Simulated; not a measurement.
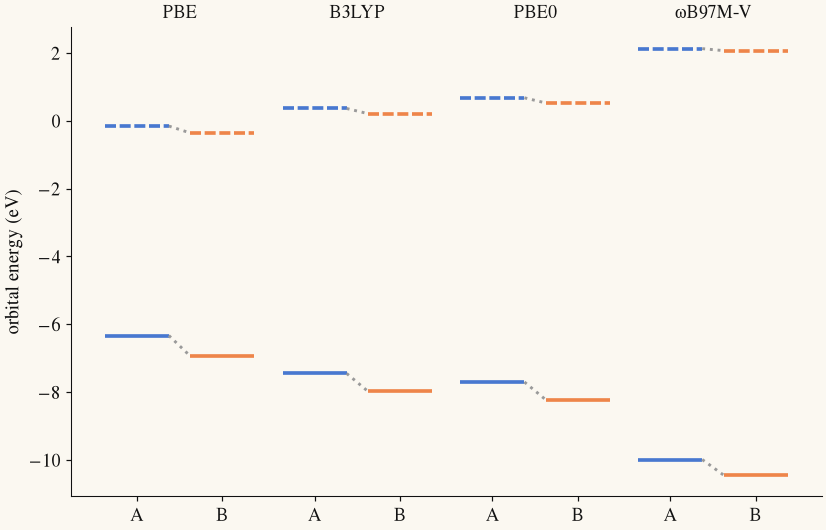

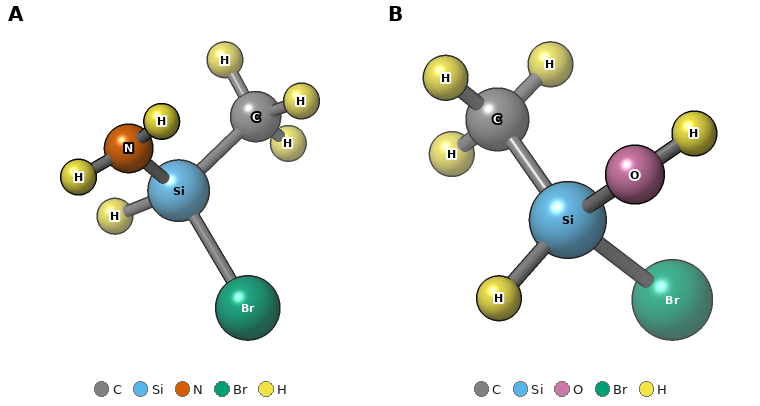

One change: A, CH₆BrNSi (SMILES C[Si@H](N)Br), becomes B, CH₅BrOSi (SMILES C[Si@H](O)Br). NH₂ on Si is replaced by OH. HOMO (solid) and LUMO (dashed) computed in def2-TZVPP at PBE0-D4/def2-TZVP geometries, both minima by their frequencies, gas phase. Empty levels above zero depend strongly on the basis.

Question: What does the change do to HOMO and LUMO?

Answer: PBE: the HOMO falls by 0.60 eV, the LUMO falls by 0.20 eV, and the separation goes from 6.18 to 6.58 eV. B3LYP: the HOMO falls by 0.53 eV, the LUMO falls by 0.15 eV, and the separation goes from 7.81 to 8.19 eV. PBE0: the HOMO falls by 0.52 eV, the LUMO falls by 0.15 eV, and the separation goes from 8.38 to 8.75 eV. ωB97M-V: the HOMO falls by 0.46 eV, the LUMO falls by 0.06 eV, and the separation goes from 12.12 to 12.51 eV.

Question: Do the functionals agree on the effect?

Answer: They agree on the direction for both levels; the HOMO shift lies between −0.60 and −0.46 eV and the LUMO shift between −0.20 and −0.06 eV, while the separations themselves differ by up to 5.9 eV between functionals.
